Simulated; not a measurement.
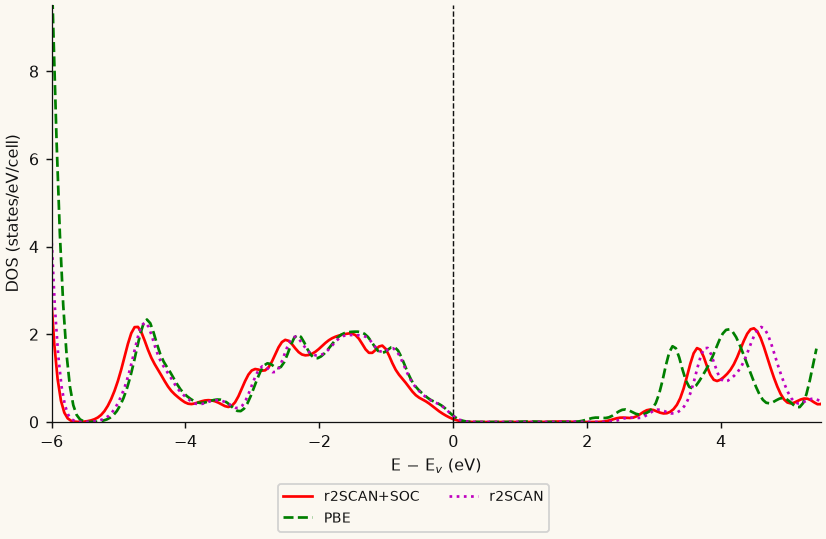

Total densities of states of ZnSe, space group I-4m2 (No. 119), 2 atoms in the cell, zincblende type, uniaxial (z) strain +3.0%, by three methods on the same cell. The curves are built from the levels of the k mesh with Gaussians 0.3 eV wide, which also blur the band edges. Each is counted from its own valence-band top.

How do the methods compare?

r2SCAN+SOC gives a gap of 1.58 eV, PBE gives a gap of 1.14 eV and r2SCAN gives a gap of 1.70 eV.

Settings. r2SCAN+SOC: DFT, r2SCAN with spin-orbit coupling, plane waves, PAW, 8×8×8 k mesh, 500 eV cutoff. PBE: DFT, PBE, plane waves, PAW, no spin polarisation, 8×8×8 k mesh, 420 eV cutoff, Fermi-Dirac smearing of 0.02 eV. r2SCAN: DFT, r2SCAN, plane waves, PAW, no spin polarisation, 8×8×8 k mesh, 500 eV cutoff.

Run times: 3 timed runs behind this (inputs of 2 atoms) took 2.2 to 8.8 s of wall time each, on 2 threads of AMD EPYC 7R13 (Zen 3), plus one NVIDIA H100 GPU for one of the runs. The hosts were shared, and the program was a development build.
